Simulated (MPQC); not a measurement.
**C2H3F (SMILES C=CF) at 5 levels**

We compute a comparison of 5 runs (HF/STO-3G, HF/3-21G, HF/def2-SVP, PBE0/def2-SVP, PBE0/6-311G**) of C2H3F. 

The calculation is run with MPQC 2.3.1.

## 1. Starting point

C2H3F has 6 atoms, charge 0, and is taken as a singlet. SMILES: `C=CF`. Geometry: relaxed at PBE0-D4/def2-TZVP.

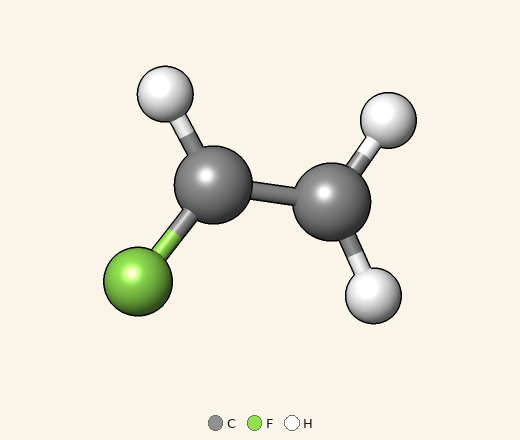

The structure, seen from a chosen angle (carbon grey, fluorine green, hydrogen white).

## 2. Energy and forces at HF/STO-3G (run 1)

input.in

```
molecule<Molecule>: (
    symmetry = c1
    unit = angstrom
    { atoms geometry } = {
        C  [ -0.536200 0.076400 -0.442800 ]
        C  [ 0.490000 -0.016300 0.376600 ]
        F  [ 0.966200 -1.192400 0.795500 ]
        H  [ -1.043900 -0.803300 -0.816600 ]
        H  [ -0.880200 1.054100 -0.749700 ]
        H  [ 1.046100 0.817400 0.790700 ]
    }
)
basis<GaussianBasisSet>: (
    name = "STO-3G"
    molecule = $:molecule
    basisdir = "."
    puream = yes
)
mpqc: (
    checkpoint = no
    savestate = no
    restart = no
    do_energy = yes
    do_gradient = yes
    optimize = no
    mole<CLHF>: (
        molecule = $:molecule
        basis = $:basis
        total_charge = 0
        memory = 1000000000
        print_evals = yes
        print_npa = yes
        maxiter = 120
        value_accuracy = 1e-08
        guess_wavefunction<CLHF>: (
            molecule = $:molecule
            total_charge = 0
            memory = 1000000000
            value_accuracy = 1e-3
            basis<GaussianBasisSet>: (
                name = "3-21G"
                molecule = $:molecule
            )
        )
    )
)
```

The basis set STO-3G is read from a file made from the Basis Set Exchange's data (not shown).

Command:

```
$ mpqc input.in > input.out
```

The log of the run:

```text
MPQC: Massively Parallel Quantum Chemistry
[...]
      CLSCF::init: total charge = 0
[...]
      nbasis = 33
[...]
      iter     1 energy = -174.0258478506 delta = 1.87209e-01
[...]
  LUMO is    13   A =   0.318973
  total scf energy = -174.5319288478
[...]
Value of the MolecularEnergy: -174.5319288478
  Gradient of the MolecularEnergy:
      1   -0.0075221100
      2   -0.0085235774
      3   -0.0056958393
      4    0.0127654134
      5   -0.0024982699
      6    0.0102161064
      7   -0.0081661753
      8    0.0213843539
      9   -0.0072191739
     10   -0.0004176033
     11   -0.0033182502
     12   -0.0002113851
[...]
      symmetry = c1
[...]
```

Run time: 0.2 s. Hardware: 1 thread of Arm Neoverse V2, shared host.

## 3. Energy and forces at HF/3-21G (run 2)

run.in

```
molecule<Molecule>: (
    symmetry = c1
    unit = angstrom
    { atoms geometry } = {
        C  [ -0.536200 0.076400 -0.442800 ]
        C  [ 0.490000 -0.016300 0.376600 ]
        F  [ 0.966200 -1.192400 0.795500 ]
        H  [ -1.043900 -0.803300 -0.816600 ]
        H  [ -0.880200 1.054100 -0.749700 ]
        H  [ 1.046100 0.817400 0.790700 ]
    }
)
basis<GaussianBasisSet>: (
    name = "3-21G"
    molecule = $:molecule
    basisdir = "."
    puream = yes
)
mpqc: (
    checkpoint = no
    savestate = no
    restart = no
    do_energy = yes
    do_gradient = yes
    optimize = no
    mole<CLHF>: (
        molecule = $:molecule
        basis = $:basis
        total_charge = 0
        memory = 1000000000
        print_evals = yes
        print_npa = yes
        maxiter = 120
        value_accuracy = 1e-08
        guess_wavefunction<CLHF>: (
            molecule = $:molecule
            total_charge = 0
            memory = 1000000000
            value_accuracy = 1e-3
            basis<GaussianBasisSet>: (
                name = "STO-3G"
                molecule = $:molecule
            )
        )
    )
)
```

The basis set 3-21G is read from a file made from the Basis Set Exchange's data (not shown).

Command:

```
$ mpqc -o run.out run.in
```

The log of the run:

```text
MPQC: Massively Parallel Quantum Chemistry
[...]
      CLSCF::init: total charge = 0
[...]
      nbasis = 18
[...]
      iter     1 energy = -174.0163931777 delta = 4.41170e-01
[...]
  LUMO is    13   A =   0.183689
  total scf energy = -175.9192717691
[...]
Value of the MolecularEnergy: -175.9192717691
  Gradient of the MolecularEnergy:
      1   -0.0068765006
      2   -0.0042726965
      3   -0.0053262679
      4    0.0137774549
      5   -0.0263684885
      6    0.0118321450
      7   -0.0092787363
      8    0.0226739572
      9   -0.0081480736
     10   -0.0044556719
     11   -0.0075535174
     12   -0.0032801142
[...]
      symmetry = c1
[...]
```

It took 0.58 s on 1 thread of Arm Neoverse V2, shared host.

## 4. Energy and gradient at HF/def2-SVP (run 3)

mol.in

```
molecule<Molecule>: (
    symmetry = c1
    unit = angstrom
    { atoms geometry } = {
        C  [ -0.536200       0.076400      -0.442800 ]
        C  [ 0.490000      -0.016300       0.376600 ]
        F  [ 0.966200      -1.192400       0.795500 ]
        H  [ -1.043900      -0.803300      -0.816600 ]
        H  [ -0.880200       1.054100      -0.749700 ]
        H  [ 1.046100       0.817400       0.790700 ]
    }
)
basis<GaussianBasisSet>: (
    name = "def2-SVP"
    molecule = $:molecule
    basisdir = "."
    puream = yes
)
mpqc: (
    checkpoint = no
    savestate = no
    restart = no
    do_energy = yes
    do_gradient = yes
    optimize = no
    mole<CLHF>: (
        molecule = $:molecule
        basis = $:basis
        total_charge = 0
        memory = 1000000000
        print_evals = yes
        print_npa = yes
        maxiter = 120
        value_accuracy = 1e-08
        guess_wavefunction<CLHF>: (
            molecule = $:molecule
            total_charge = 0
            memory = 1000000000
            value_accuracy = 1e-3
            basis<GaussianBasisSet>: (
                name = "STO-2G"
                molecule = $:molecule
            )
        )
    )
)
```

The basis set def2-SVP is read from a file made from the Basis Set Exchange's data (not shown).

Command:

```
$ mpqc mol.in > mol.out
```

The log of the run:

```text
MPQC: Massively Parallel Quantum Chemistry
[...]
      CLSCF::init: total charge = 0
[...]
      nbasis = 18
[...]
      iter     1 energy = -168.8133372059 delta = 4.40798e-01
[...]
  LUMO is    13   A =   0.170289
  total scf energy = -176.7475888139
[...]
Value of the MolecularEnergy: -176.7475888139
  Gradient of the MolecularEnergy:
      1   -0.0051230811
      2   -0.0002694672
      3   -0.0040670648
      4   -0.0015050425
      5    0.0107669882
      6   -0.0015871526
      7    0.0053847438
      8   -0.0127621491
      9    0.0047237032
     10   -0.0004901277
     11   -0.0004026672
     12   -0.0003704434
[...]
      symmetry = c1
[...]
```

Wall time 3.3 s (1 thread of Arm Neoverse V2, shared host).

Run 4 isn't shown in full; the table further down has it.

## 5. Energy and gradient at PBE0/6-311G(d,p) (run 5)

mol.in: that of step 4 with these lines changed.

```diff
@@ -13,3 +13,3 @@
 basis<GaussianBasisSet>: (
-    name = "def2-SVP"
+    name = "6-311G**"
     molecule = $:molecule
@@ -25,3 +25,3 @@
     optimize = no
-    mole<CLHF>: (
+    mole<CLKS>: (
         molecule = $:molecule
@@ -34,2 +34,8 @@
         value_accuracy = 1e-08
+        functional<SumDenFunctional>: (
+            a0 = 0.25
+            coefs = [ 0.75 1 ]
+            funcs: [ <PBEXFunctional>: () <PBECFunctional>: () ]
+        )
+        integrator<RadialAngularIntegrator>: ( grid = xfine )
         guess_wavefunction<CLHF>: (
@@ -40,3 +46,3 @@
             basis<GaussianBasisSet>: (
-                name = "STO-2G"
+                name = "STO-3G"
                 molecule = $:molecule
```

The basis set 6-311G** is read from a file made from the Basis Set Exchange's data (not shown).

Command:

```
$ mpqc mol.in > mol.out
```

The log of the run:

```text
MPQC: Massively Parallel Quantum Chemistry
[...]
      CLSCF::init: total charge = 0
[...]
      nbasis = 18
[...]
      iter     1 energy = -174.0163931777 delta = 4.41170e-01
[...]
  Integrated electron density error = -0.001184588028
  iter     1 energy = -177.0853538687 delta = 6.19941e-02
  Integrated electron density error = 0.000086810661
  iter     2 energy = -177.6619625484 delta = 2.56068e-02
[...]
  Integrated electron density error = -0.000000242889
  iter    11 energy = -177.6783354313 delta = 1.25845e-07
  Integrated electron density error = -0.000000242890
  iter    12 energy = -177.6783354313 delta = 6.07414e-08
  Integrated electron density error = -0.000000242889
  iter    13 energy = -177.6783354313 delta = 3.43326e-08
[...]
  LUMO is    13   A =   0.018427
  total scf energy = -177.6783354313
[...]
  Integrated electron density error = -0.000000243762
  Total Gradient:
[...]
Value of the MolecularEnergy: -177.6783354313
  Gradient of the MolecularEnergy:
      1    0.0018298495
      2   -0.0011803109
      3    0.0014945956
      4   -0.0013323465
      5    0.0001701471
      6   -0.0010791988
      7   -0.0008397517
      8    0.0015760586
      9   -0.0007222175
     10    0.0000348332
     11    0.0005575137
     12    0.0000136500
[...]
        symmetry = c1
[...]
```

Wall time 37 s (1 thread of Arm Neoverse V2, shared host); peak memory 0.5 GiB.

## 6. The series

```csv
run,level,starting guess,integration grid,energy (Eh),HOMO energy (eV),LUMO energy (eV),HOMO–LUMO gap (eV),wall time
1,HF/STO-3G,3-21G,–,-174.531929,-8.40,8.68,17.08,0.2 s
2,HF/3-21G,STO-3G,–,-175.919272,-10.41,5.00,15.40,0.58 s
3,HF/def2-SVP,STO-2G,–,-176.747589,-10.49,4.63,15.13,3.3 s
4,PBE0/def2-SVP,STO-3G,xfine,-177.495993,-7.64,0.54,8.18,22 s
5,PBE0/6-311G**,STO-3G,xfine,-177.678335,-7.64,0.50,8.15,37 s
```

## 7. What came out

| quantity | value |
| --- | --- |
| run 5: total energy | -177.67834 Eh |
| run 5: HOMO energy | -7.64 eV |
| run 5: LUMO energy | 0.50 eV |
| run 5: HOMO–LUMO gap | 8.15 eV |
| run 5: largest force on an atom | 0.136 eV/Å |

**Reading.** The HOMO–LUMO gap runs from 8.15 eV (PBE0/6-311G**) to 17.08 eV (HF/STO-3G). The two ends differ in method and basis. In run 1 the basis is minimal, so the values are rough. All runs together took 63 s, the longest 37 s.
